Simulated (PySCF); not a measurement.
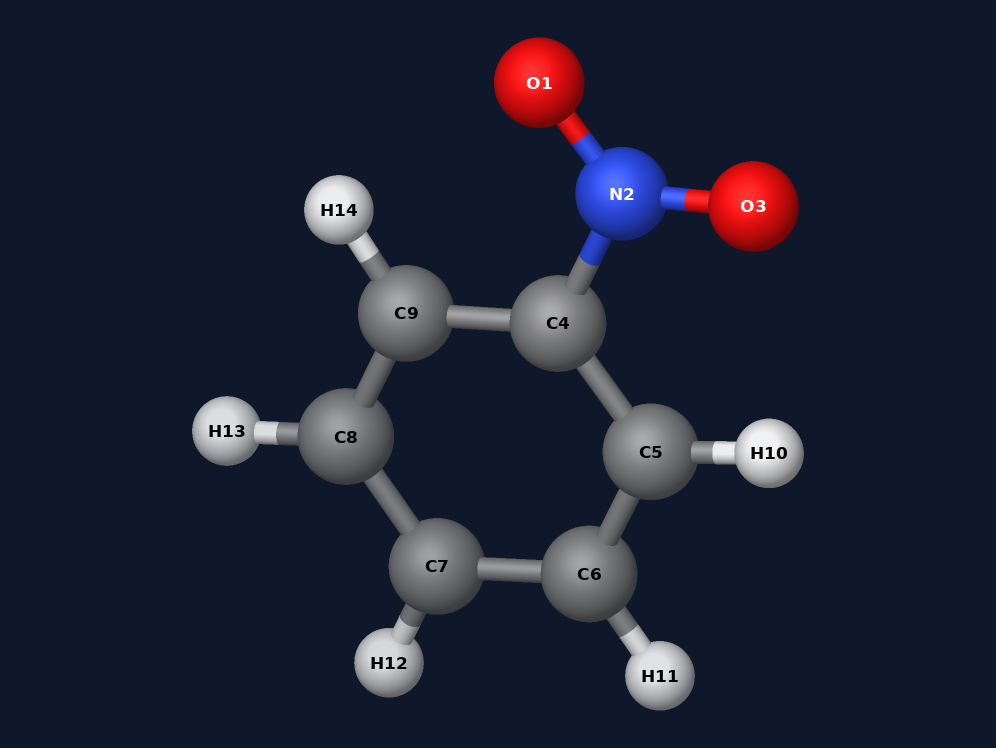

The computed structure is the end point of a PBE0-D3(BJ)/def2-SVP optimisation. No frequency run is at hand to confirm it as a minimum. Properties computed with delta-SCF UKS SCAN, pcX-2 on the ionised atom, pcseg-1 elsewhere, spin-free X2C (PySCF 2.14.0).

Give the core-electron binding energies (to vacuum) of O1 1s, N2 1s, C4 1s, C5 1s, C6 1s, C7 1s.

```json
{"atom": "O1", "level": "1s", "binding energy (eV)": "538.4"}
{"atom": "N2", "level": "1s", "binding energy (eV)": "411.6"}
{"atom": "C4", "level": "1s", "binding energy (eV)": "291.9"}
{"atom": "C5", "level": "1s", "binding energy (eV)": "291.1"}
{"atom": "C6", "level": "1s", "binding energy (eV)": "291.1"}
{"atom": "C7", "level": "1s", "binding energy (eV)": "291.1"}
```

Cost: the PySCF run behind this (14 atoms in its input) took 80 s (wall time) on one thread of Arm Neoverse V1, with a peak memory of 0.71 GiB. The host was shared, so the time is rough.
